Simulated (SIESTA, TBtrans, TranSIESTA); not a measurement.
# Green-function transport: 1 layer of CaO(001) between Pb(100) leads, first of a series, part 3 of 5

Aim: the trend of the conductance over a series that starts from 1 layer of CaO(001) between Pb(100) leads. The current runs along the third cell vector; the first and last atoms are layers of the leads.

SIESTA 5.4.2, TranSIESTA 5.4.2 and TBtrans 5.4.2; PBE, numerical atomic orbitals (DZP), PseudoDojo norm-conserving files converted to PSML; Green functions with half-infinite leads (the session's first sound run).

So far. Step 2 (Bulk run of the lead): SIESTA lists orbital radii in bohr. The longest on the lead's atoms, 7.64 bohr, is 4.04 Å, so two such orbitals overlap up to 8.09 Å; the nearest atoms of layers two apart are 12.82 Å apart. The projectors of the pseudopotentials let the Hamiltonian reach a little farther than the overlap. Step 3 (Self-consistent junction, 0 V, 15 atoms, case layers 1): The open region is not held to a fixed charge; it ends 3.2e-4 electron over neutrality, which is small.

### 4. Transmission at zero bias, 15 atoms, case layers 1

This step: PBE, numerical atomic orbitals (DZP), PseudoDojo norm-conserving files converted to PSML; open system by non-equilibrium Green functions (TBtrans 5.4.2).

T(E) comes from the Green function of the saved Hamiltonian with both leads attached, energy by energy.

The input, TBT.fdf:

```
TS.Voltage 0 eV
%block TBT.k
  14 0 0 0.0
  0 14 0 0.0
  0 0 1 0.0
%endblock TBT.k
%block TBT.Contour.line
  from -1.02 eV to 1.02 eV
  delta 0.04 eV
  method mid-rule
%endblock TBT.Contour.line
TBT.T.Bulk true
TBT.DOS.Gf true
TBT.T.Eig 0
TBT.Elecs.Eta 0.0001 eV
%include DEV.fdf
```

On the command line:

```bash
$ OMP_NUM_THREADS=1 mpirun -n 4 tbtrans TBT.fdf > s0.tbt0.out
```

The log of the run:

```text
[set-up: chosen lines alone; mixer, timer, moment and ruler lines and repeats of a warning are left out throughout]
                           *  WELCOME TO TBtrans  *
reinit: Reading from file TBT.fdf
reinit: System Label: DEV
tbt: Number of transport k-points = 100
tbt: Electronic temperature (reference)             =  300.0000 K
tbt: No applied bias
tbt:           >> Electrodes <<
tbt: >> Left
tbt:   Chemical shift                               =    0.000000 eV
tbt:   Electronic temperature                       =  300.000000 K
tbt:   Electrode self-energy imaginary Eta          =  0.1000E-03 eV
tbt: >> Right
tbt:   Chemical shift                               =    0.000000 eV
tbt:   Electronic temperature                       =  300.000000 K
tbt:   Electrode self-energy imaginary Eta          =  0.1000E-03 eV
ts:              >> TBtrans contour <<
 Left principal cell is perfect!
 Right principal cell is perfect!
Region (7): [A]-device
  [ 5 -- 11 ]
  [ 1 -- 4 ]
  [ 5 -- 9 ]
  [ 12 -- 15 ]
  [ 8 -- 11 ]
Region (2): [TRI] device region
tbt: [memory] sum of electrode and sparse: 5.865 MB
tbt: Estimated file size of DEV.TBT.nc: 5.046 MB
[...]
Currents (ensure entire Fermi function window):
Left -> Right, V [V] / I [A]:  0.00000     V /  0.00000     A
Left -> Right, V [V] / P [W]:  0.00000     V /  0.00000     W
```

The job ended after 42 s (4 MPI ranks of Intel Xeon at 2.60GHz (Ice Lake), shared host; peak memory 0.2 GiB).

Numbers from this step:

| Quantity | Value |
| --- | --- |
| transmission at the Fermi level | 0.4922 |
| open channels of the lead | 1.505 |
| conductance | 0.4971 G₀ |
| conductance per area | 3.04e14 S/m² |

One spin. Transmission against energy, zero at the Fermi level:

| energy (eV) | transmission |
| --- | --- |
| -1.000 | 0.422 |
| -0.920 | 0.491 |
| -0.800 | 0.513 |
| -0.720 | 0.446 |
| -0.600 | 0.455 |
| -0.520 | 0.459 |
| -0.400 | 0.482 |
| -0.320 | 0.486 |
| -0.200 | 0.504 |
| -0.120 | 0.506 |
| 0.000 | 0.492 |
| 0.120 | 0.487 |
| 0.160 | 0.514 |
| 0.200 | 0.471 |
| 0.320 | 0.435 |
| 0.400 | 0.405 |
| 0.480 | 0.412 |
| 0.600 | 0.447 |
| 0.720 | 0.449 |
| 0.800 | 0.445 |
| 0.880 | 0.415 |
| 1.000 | 0.431 |

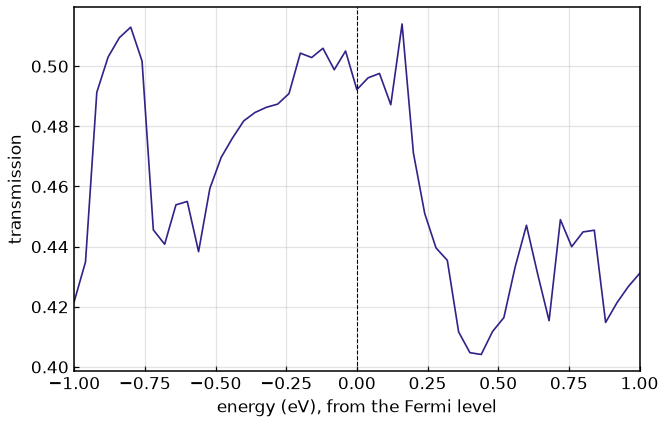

Transmission against energy.

At the mean Fermi level; k in fractions of b1, b2. Transmission by k, the first 40 of 100 rows:

| k1 | k2 | weight | t |
| --- | --- | --- | --- |
| -0.4286 | 0 | 0.0102 | 0.2116 |
| -0.3571 | 0 | 0.0102 | 0.6452 |
| -0.2857 | 0 | 0.0102 | 0.6545 |
| -0.2143 | 0 | 0.0102 | 0.5574 |
| -0.1429 | 0 | 0.0102 | 0.9935 |
| -0.07143 | 0 | 0.0102 | 0.9871 |
| 0 | 0 | 0.005102 | 0.9808 |
| 0.5 | 0 | 0.005102 | 1.06e-9 |
| -0.4286 | 0.07143 | 0.0102 | 0.1934 |
| -0.3571 | 0.07143 | 0.0102 | 0.6523 |
| -0.2857 | 0.07143 | 0.0102 | 0.6672 |
| -0.2143 | 0.07143 | 0.0102 | 0.5681 |
| -0.1429 | 0.07143 | 0.0102 | 0.9998 |
| -0.07143 | 0.07143 | 0.0102 | 0.992 |
| 0 | 0.07143 | 0.0102 | 0.9871 |
| 0.07143 | 0.07143 | 0.0102 | 0.992 |
| 0.1429 | 0.07143 | 0.0102 | 0.9998 |
| 0.2143 | 0.07143 | 0.0102 | 0.5681 |
| 0.2857 | 0.07143 | 0.0102 | 0.6672 |
| 0.3571 | 0.07143 | 0.0102 | 0.6523 |
| 0.4286 | 0.07143 | 0.0102 | 0.1934 |
| 0.5 | 0.07143 | 0.0102 | 7.90e-10 |
| -0.4286 | 0.1429 | 0.0102 | 0.11 |
| -0.3571 | 0.1429 | 0.0102 | 0.6915 |
| -0.2857 | 0.1429 | 0.0102 | 0.7789 |
| -0.2143 | 0.1429 | 0.0102 | 0.7535 |
| -0.1429 | 0.1429 | 0.0102 | 0.9751 |
| -0.07143 | 0.1429 | 0.0102 | 0.9998 |
| 0 | 0.1429 | 0.0102 | 0.9935 |
| 0.07143 | 0.1429 | 0.0102 | 0.9998 |
| 0.1429 | 0.1429 | 0.0102 | 0.9751 |
| 0.2143 | 0.1429 | 0.0102 | 0.7535 |
| 0.2857 | 0.1429 | 0.0102 | 0.7789 |
| 0.3571 | 0.1429 | 0.0102 | 0.6915 |
| 0.4286 | 0.1429 | 0.0102 | 0.11 |
| 0.5 | 0.1429 | 0.0102 | 3.65e-10 |
| -0.4286 | 0.2143 | 0.0102 | 1.90e-9 |
| -0.3571 | 0.2143 | 0.0102 | 0.8931 |
| -0.2857 | 0.2143 | 0.0102 | 0.8851 |
| -0.2143 | 0.2143 | 0.0102 | 0.1108 |

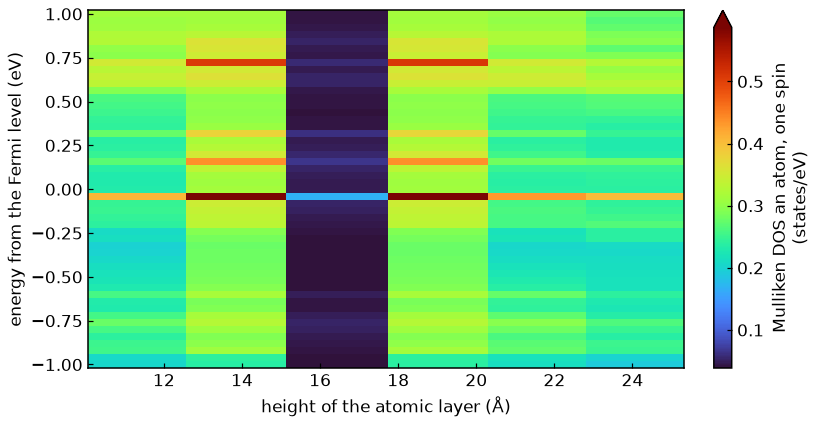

Mulliken DOS an atom, one spin over height of the atomic layer and energy from the Fermi level.

One spin. Table of open channels of the lead by energy, zero at the Fermi level:

| energy (eV) | open channels of the lead |
| --- | --- |
| -1.000 | 1.18 |
| -0.800 | 1.34 |
| -0.600 | 1.42 |
| -0.400 | 1.48 |
| -0.200 | 1.50 |
| 0.000 | 1.50 |
| 0.200 | 1.50 |
| 0.400 | 1.58 |
| 0.600 | 1.76 |
| 0.800 | 1.80 |
| 1.000 | 1.78 |

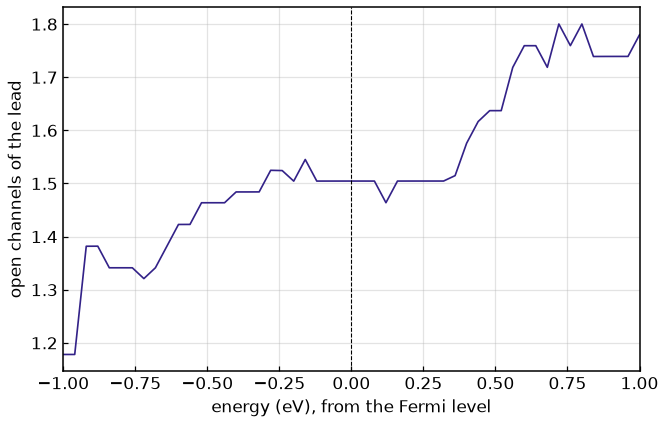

Open channels of the lead, plotted against energy.

One spin; device region. Density of states, device against energy, zero at the Fermi level; read off at these points:

| energy (eV) | density of states, device (states/eV) |
| --- | --- |
| -1.000 | 1.16 |
| -0.840 | 1.41 |
| -0.760 | 1.59 |
| -0.680 | 1.36 |
| -0.520 | 1.32 |
| -0.400 | 1.27 |
| -0.240 | 1.33 |
| -0.080 | 1.55 |
| -0.040 | 2.93 |
| 0.000 | 1.43 |
| 0.080 | 1.44 |
| 0.160 | 1.83 |
| 0.240 | 1.46 |
| 0.320 | 1.67 |
| 0.400 | 1.42 |
| 0.520 | 1.47 |
| 0.680 | 1.76 |
| 0.720 | 2.16 |
| 0.840 | 1.76 |
| 1.000 | 1.60 |

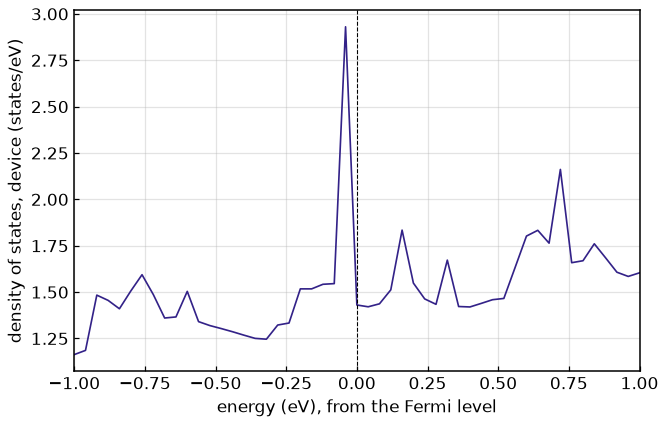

Density of states, device, plotted against energy.

The conductance is 0.497 G0. By hand: With G0 = 2e²/h = 77.48 µS, G = 0.497 × 77.48 µS = 38.5 µS, a resistance of 26.0 kΩ a cell. Per area that is a resistance of 0.00328 Ω µm², or 2.20 fΩ m² once the contact resistance of the lead's 1.504 channels (thermal mean) is taken off.

### 5. The junction at zero bias, 16 atoms, case layers 2

This step: PBE, numerical atomic orbitals (DZP), PseudoDojo norm-conserving files converted to PSML; open system by non-equilibrium Green functions (TranSIESTA 5.4.2).

System of this step: 2 layers of CaO(001) between Pb(100) leads. The cell holds 16 atoms: 12 Pb, 2 O and 2 Ca. Cell: a = 3.557 Å, b = 3.557 Å, c = 35.215 Å, α = 90.0°, β = 90.0°, γ = 90.0°. Regions: left electrode layer, 4 atoms (4 Pb); scattering region, 8 atoms (4 Pb, 2 O and 2 Ca); right electrode layer, 4 atoms (4 Pb). The structure's axis is c.

Changed here: layers 2.

The input, DEV.fdf:

```
SystemLabel DEV
NumberOfAtoms 16
NumberOfSpecies 3
%block ChemicalSpeciesLabel
  1 82 Pb
  2 8 O
  3 20 Ca
%endblock ChemicalSpeciesLabel
LatticeConstant 1.0 Ang
%block LatticeVectors
  3.556747 0.000000 0.000000
  0.000000 3.556747 0.000000
  0.000000 0.000000 35.215000
%endblock LatticeVectors
AtomicCoordinatesFormat Ang
%block AtomicCoordinatesAndAtomicSpecies
  0.000000 0.000000 1.257500 1
  1.778374 1.778374 3.772500 1
  0.000000 0.000000 6.287500 1
  1.778374 1.778374 8.802500 1
  0.000000 0.000000 11.317500 1
  1.778374 1.778374 13.832500 1
  1.778374 1.778374 16.432500 2
  0.000000 0.000000 16.432500 3
  0.000000 0.000000 18.782500 2
  1.778374 1.778374 18.782500 3
  0.000000 0.000000 21.382500 1
  1.778374 1.778374 23.897500 1
  0.000000 0.000000 26.412500 1
  1.778374 1.778374 28.927500 1
  0.000000 0.000000 31.442500 1
  1.778374 1.778374 33.957500 1
%endblock AtomicCoordinatesAndAtomicSpecies
XC.Functional GGA
XC.Authors PBE
PAO.BasisSize DZP
PAO.EnergyShift 0.01 Ry
PAO.SplitNorm 0.15
Mesh.Cutoff 300 Ry
ElectronicTemperature 300 K
Spin non-polarized
MaxSCFIterations 200
SCF.MustConverge true
SCF.DM.Tolerance 0.002
SCF.H.Tolerance 0.03 eV
TS.SCF.DM.Tolerance 0.0001
TS.SCF.H.Tolerance 2.205e-04 Ry
SCF.Mixer.Method Pulay
SCF.Mixer.Weight 0.05
SCF.Mixer.History 10
WriteMullikenPop 1
%block kgrid.MonkhorstPack
  8 0 0 0.0
  0 8 0 0.0
  0 0 2 0.0
%endblock kgrid.MonkhorstPack
%block TS.Elecs
  Left
  Right
%endblock TS.Elecs
%block TS.Elec.Left
  HS ELEC.TSHS
  DM-init bulk
  chemical-potential Left
  semi-inf-direction -A3
  electrode-position 1
  bulk true
  Eta 0.0001 eV
  Out-of-core true
  tbt.Out-of-core false
%endblock TS.Elec.Left
%block TS.Elec.Right
  HS ELEC.TSHS
  DM-init bulk
  chemical-potential Right
  semi-inf-direction +A3
  electrode-position end -1
  bulk true
  Eta 0.0001 eV
  Out-of-core true
  tbt.Out-of-core false
%endblock TS.Elec.Right
%block TS.ChemPots
  Left
  Right
%endblock TS.ChemPots
%block TS.ChemPot.Left
  mu V/2
  contour.eq
    begin
      C-Left
      T-Left
    end
%endblock TS.ChemPot.Left
%block TS.Contour.C-Left
  part circle
  from -70.0 eV + V/2 to -10 kT + V/2
  points 40
  method g-legendre
%endblock TS.Contour.C-Left
%block TS.Contour.T-Left
  part tail
  from prev to inf
  points 10
  method g-fermi
%endblock TS.Contour.T-Left
%block TS.ChemPot.Right
  mu -V/2
  contour.eq
    begin
      C-Right
      T-Right
    end
%endblock TS.ChemPot.Right
%block TS.Contour.C-Right
  part circle
  from -70.0 eV - V/2 to -10 kT - V/2
  points 40
  method g-legendre
%endblock TS.Contour.C-Right
%block TS.Contour.T-Right
  part tail
  from prev to inf
  points 10
  method g-fermi
%endblock TS.Contour.T-Right
TS.Elecs.Neglect.Principal true
TS.Contours.Eq.Pole 2.5 eV
%block TS.Contours.nEq
  neq
%endblock TS.Contours.nEq
%block TS.Contour.nEq.neq
  part line
  from -|V|/2 - 5 kT to |V|/2 + 5 kT
  delta 0.02 eV
  method mid-rule
%endblock TS.Contour.nEq.neq
Diag.ParallelOverK true
SaveElectrostaticPotential true
DM.UseSaveDM true
SolutionMethod transiesta
TS.Voltage 0 eV
TS.SCF.dQ.Converge false
TS.Contours.nEq.Eta 0.005 eV
```

On the command line:

```bash
$ OMP_NUM_THREADS=1 mpirun -n 4 siesta DEV.fdf > s1.scf0.out
```

The log of the run:

```text
[...]
initatomlists: Number of atoms, orbitals, and projectors:     16   260   278
siesta: k-grid: Number of k-points = 77
ts: Voltage                                         =    0.0000 Volts
Attempting to read DM, EDM from TSDE file... Failed...
Attempting to read DM from file... Failed...
InitMesh: MESH = 40 x 40 x 384 = 614400
[...]
iscf     Eharris(eV)        E_KS(eV)     FreeEng(eV)     dDmax    Ef(eV) dHmax(eV)
[...]
ts-scf:   29   -30335.464701   -30335.463898   -30335.463898  0.000674 -3.498649  0.030418
[...]
ts-scf:   31   -30335.479365   -30335.478312   -30335.478312  0.000102 -3.498649  0.004746
ts-q:    87.248    55.251     0.753    55.251     0.753  0.530E-02
ts-scf:   32   -30335.484662   -30335.481472   -30335.481472  0.000028 -3.498649  0.001595
[...]
SCF Convergence by DM+H criterion
max |DM_out - DM_in|         :     0.0000280968
max |H_out - H_in|      (eV) :     0.0015947429
     Q(TS) - Q(dev)          :     0.0052995196
SCF cycle converged after 32 iterations
Total charge                  [Q]  :    200.00530
Excess charge                [dQ]  :  5.29952E-03
siesta:         Total =  -25980.855293
siesta:         Fermi =      -3.498649
Job completed
```

Elapsed: 3.1 min, on 4 MPI ranks; peak memory 1.2 GiB.

The potential energy less E_F, planar mean oscillates, so the rows of the table below give means over windows of 2.52 Å about each position, cut where the curve ends. Its maxima inside the range that stand out by 2 % of the span (Å: eV): 2.5: 0.155, 5.0: 0.191, 7.5: 0.220, 10.1: 0.200, 12.6: 0.162, 15.1: -0.332, 17.6: -1.50, 20.1: -0.333, 22.7: 0.161, 25.1: 0.197, 27.7: 0.218, 30.2: 0.190, 32.7: 0.154. Its minima: 1.3: -11.2, 3.8: -11.2, 6.3: -11.1, 8.8: -11.1, 11.3: -11.1, 13.8: -11.0, 16.4: -19.8, 18.8: -19.8, 21.4: -11.0, 23.9: -11.1, 26.4: -11.1, 28.9: -11.1, 31.5: -11.2, 33.9: -11.2.

Electrostatic, planar mean. Potential energy less E_F, planar mean against z; means over each step:

| z (Å) | potential energy less E_F, planar mean (eV) |
| --- | --- |
| 1.26 | -5.15 |
| 3.78 | -5.13 |
| 6.30 | -5.10 |
| 8.82 | -5.08 |
| 11.34 | -5.10 |
| 13.86 | -5.23 |
| 16.38 | -7.56 |
| 18.90 | -7.53 |
| 21.42 | -5.22 |
| 23.94 | -5.09 |
| 26.46 | -5.09 |
| 28.98 | -5.10 |
| 31.50 | -5.14 |
| 34.02 | -5.49 |

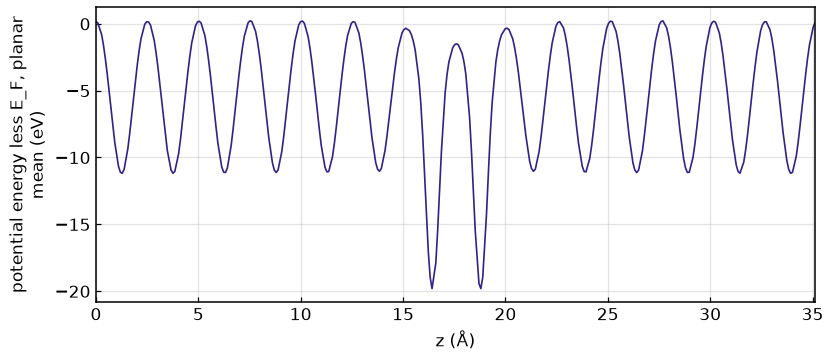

Potential energy less E_F, planar mean, plotted against z.

The open region is not held to a fixed charge; it ends 0.0053 electron over neutrality, which is small. The largest force on an atom between the electrode layers and over 3 Å from them is 1.1 eV/Å, so this geometry lies well off its minimum at this level.

### 6. T(E) at 0 V, 16 atoms, case layers 2

This step: PBE, numerical atomic orbitals (DZP), PseudoDojo norm-conserving files converted to PSML; open system by non-equilibrium Green functions (TBtrans 5.4.2).

TBT.fdf is that of step 4.

On the command line:

```bash
$ OMP_NUM_THREADS=1 mpirun -n 4 tbtrans TBT.fdf > s1.tbt0.out
```

The log of the run:

```text
[set-up: chosen lines alone; mixer, timer, moment and ruler lines and repeats of a warning are left out throughout]
                           *  WELCOME TO TBtrans  *
reinit: Reading from file TBT.fdf
reinit: System Label: DEV
tbt: Number of transport k-points = 100
tbt: Electronic temperature (reference)             =  300.0000 K
tbt: No applied bias
tbt:           >> Electrodes <<
tbt: >> Left
tbt:   Chemical shift                               =    0.000000 eV
tbt:   Electronic temperature                       =  300.000000 K
[...]
tbt:   Chemical shift                               =    0.000000 eV
tbt:   Electronic temperature                       =  300.000000 K
tbt:   Electrode self-energy imaginary Eta          =  0.1000E-03 eV
ts:              >> TBtrans contour <<
 Left principal cell is perfect!
 Right principal cell is perfect!
Region (8): [A]-device
  [ 5 -- 12 ]
  [ 1 -- 4 ]
  [ 13 -- 16 ]
  [ 8 -- 12 ]
Region (3): [TRI] device region
tbt: [memory] sum of electrode and sparse: 5.820 MB
tbt: Estimated file size of DEV.TBT.nc: 5.124 MB
[...]
Currents (ensure entire Fermi function window):
Left -> Right, V [V] / I [A]:  0.00000     V /  0.00000     A
Left -> Right, V [V] / P [W]:  0.00000     V /  0.00000     W
```

The job ended after 41 s (4 MPI ranks; peak memory 0.2 GiB).

One spin. The transmission by energy, zero at the Fermi level:

| energy (eV) | transmission |
| --- | --- |
| -1.000 | 0.0926 |
| -0.880 | 0.103 |
| -0.760 | 0.0940 |
| -0.640 | 0.0817 |
| -0.520 | 0.0844 |
| -0.400 | 0.0974 |
| -0.280 | 0.102 |
| -0.200 | 0.120 |
| -0.160 | 0.110 |
| -0.120 | 0.120 |
| -0.040 | 0.102 |
| 0.000 | 0.0976 |
| 0.040 | 0.0916 |
| 0.160 | 0.0725 |
| 0.200 | 0.101 |
| 0.280 | 0.0658 |
| 0.400 | 0.0645 |
| 0.520 | 0.0673 |
| 0.640 | 0.0598 |
| 0.760 | 0.0621 |
| 0.800 | 0.0632 |
| 0.880 | 0.0559 |
| 1.000 | 0.0634 |

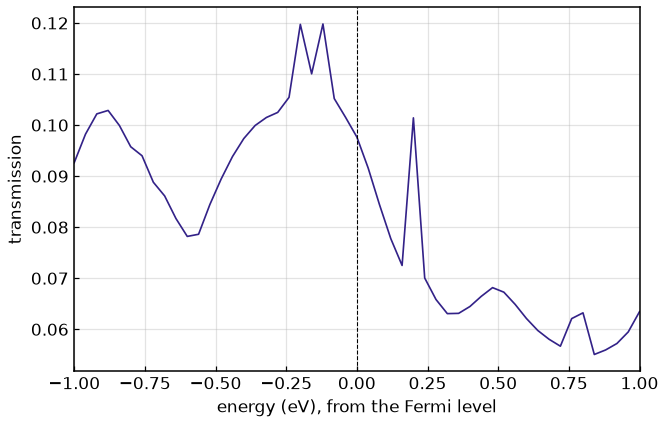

Transmission against energy.

The conductance is 0.0967 G0, 0.19 times that of the case layers 1. The thermopower is positive, since T(E) falls through the Fermi level. Per area that is a resistance of 0.0169 Ω µm², or 15.8 fΩ m² once the contact resistance of the lead's 1.504 channels (thermal mean) is taken off.

### 7. Self-consistent junction, 0 V, 19 atoms, case layers 3

This step: PBE, numerical atomic orbitals (DZP), PseudoDojo norm-conserving files converted to PSML; open system by non-equilibrium Green functions (TranSIESTA 5.4.2).

System of this step: 3 layers of CaO(001) between Pb(100) leads. The cell holds 19 atoms: 13 Pb, 3 O and 3 Ca. Cell: a = 3.557 Å, b = 3.557 Å, c = 40.080 Å, α = 90.0°, β = 90.0°, γ = 90.0°. Regions: left electrode layer, 4 atoms (4 Pb); scattering region, 11 atoms (5 Pb, 3 O and 3 Ca); right electrode layer, 4 atoms (4 Pb). The structure's axis is c.

Changed here: layers 3.

Changes to DEV.fdf since step 5:

```diff
@@ -1,3 +1,3 @@
 SystemLabel DEV
-NumberOfAtoms 16
+NumberOfAtoms 19
 NumberOfSpecies 3
@@ -12,3 +12,3 @@
   0.000000 3.556747 0.000000
-  0.000000 0.000000 35.215000
+  0.000000 0.000000 40.080000
 %endblock LatticeVectors
@@ -26,8 +26,11 @@
   1.778374 1.778374 18.782500 3
-  0.000000 0.000000 21.382500 1
-  1.778374 1.778374 23.897500 1
-  0.000000 0.000000 26.412500 1
-  1.778374 1.778374 28.927500 1
-  0.000000 0.000000 31.442500 1
-  1.778374 1.778374 33.957500 1
+  1.778374 1.778374 21.132500 2
+  0.000000 0.000000 21.132500 3
+  1.778374 1.778374 23.732500 1
+  0.000000 0.000000 26.247500 1
+  1.778374 1.778374 28.762500 1
+  0.000000 0.000000 31.277500 1
+  1.778374 1.778374 33.792500 1
+  0.000000 0.000000 36.307500 1
+  1.778374 1.778374 38.822500 1
 %endblock AtomicCoordinatesAndAtomicSpecies
```

On the command line:

```bash
$ OMP_NUM_THREADS=1 mpirun -n 4 siesta DEV.fdf > s2.scf0.out
```

The log of the run:

```text
[...]
initatomlists: Number of atoms, orbitals, and projectors:     19   300   327
siesta: k-grid: Number of k-points = 77
ts: Voltage                                         =    0.0000 Volts
Attempting to read DM, EDM from TSDE file... Failed...
Attempting to read DM from file... Failed...
InitMesh: MESH = 40 x 40 x 432 = 691200
[...]
iscf     Eharris(eV)        E_KS(eV)     FreeEng(eV)     dDmax    Ef(eV) dHmax(eV)
[...]
ts-scf:   41   -33754.322019   -33754.315230   -33754.315230  0.000185 -3.534543  0.008997
[...]
ts-scf:   43   -33754.322711   -33754.319731   -33754.319731  0.000147 -3.534543  0.007765
ts-q:   117.269    55.251     0.753    55.251     0.729  0.295E-02
ts-scf:   44   -33754.325611   -33754.322668   -33754.322668  0.000082 -3.534543  0.002451
[...]
SCF Convergence by DM+H criterion
max |DM_out - DM_in|         :     0.0000823736
max |H_out - H_in|      (eV) :     0.0024507130
     Q(TS) - Q(dev)          :     0.0029495536
SCF cycle converged after 44 iterations
Total charge                  [Q]  :    230.00295
Excess charge                [dQ]  :  2.94955E-03
siesta:         Total =  -29399.696490
siesta:         Fermi =      -3.534543
Job completed
```

It took 4.5 min on 4 MPI ranks; peak memory 1.2 GiB.

The potential energy less E_F, planar mean oscillates, so the rows of the table below give means over windows of 2.51 Å about each position, cut where the curve ends. Its first 14 maxima inside the range that stand out by 2 % of the span (Å: eV): 2.5: 0.205, 5.1: 0.156, 7.5: 0.225, 10.0: 0.191, 12.5: 0.136, 15.1: -0.332, 17.6: -1.52, 19.9: -1.52, 22.5: -0.340, 25.1: 0.120, 27.5: 0.169, 30.1: 0.191, 32.5: 0.181, 35.1: 0.207. Its first 14 minima: 1.3: -11.1, 3.7: -11.1, 6.3: -11.1, 8.8: -11.1, 11.2: -10.9, 13.9: -10.9, 16.4: -19.8, 18.7: -19.8, 21.2: -19.8, 23.7: -10.9, 26.3: -11.1, 28.8: -11.2, 31.3: -11.1, 33.9: -11.0.

Electrostatic, planar mean. Potential energy less E_F, planar mean against z; means over each step:

| z (Å) | potential energy less E_F, planar mean (eV) |
| --- | --- |
| 1.25 | -5.13 |
| 3.76 | -5.12 |
| 6.27 | -5.11 |
| 8.79 | -5.10 |
| 11.29 | -5.11 |
| 13.80 | -5.23 |
| 16.31 | -7.56 |
| 18.82 | -7.88 |
| 21.33 | -7.52 |
| 23.84 | -5.22 |
| 26.35 | -5.12 |
| 28.86 | -5.14 |
| 31.37 | -5.10 |
| 33.88 | -5.11 |
| 36.40 | -5.13 |
| 38.91 | -5.52 |

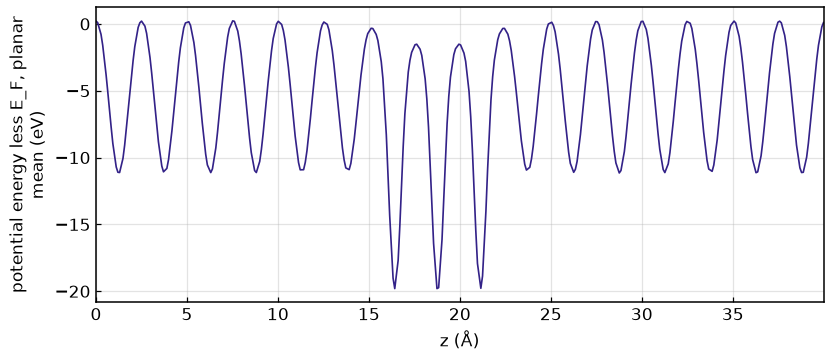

Potential energy less E_F, planar mean against z.

The open region is not held to a fixed charge; it ends 0.0029 electron over neutrality, which is small. The largest force on an atom between the electrode layers and over 3 Å from them is 1.1 eV/Å, so this geometry lies well off its minimum at this level.

(Part 3 of 5 ends here.)

[Logs are printed without paths, hosts, clocks, repeated set-up lines and the standing remarks that a program may print on its own settings, such as how far it seeks lower states.]

[Hosts, paths, dates, database ids (printed as entryN), source tags and the programs' standing remarks are cut or masked in the printed files.]

[The hand estimate by Mott's formula is printed only where it lies within 25 % of the full integral.]
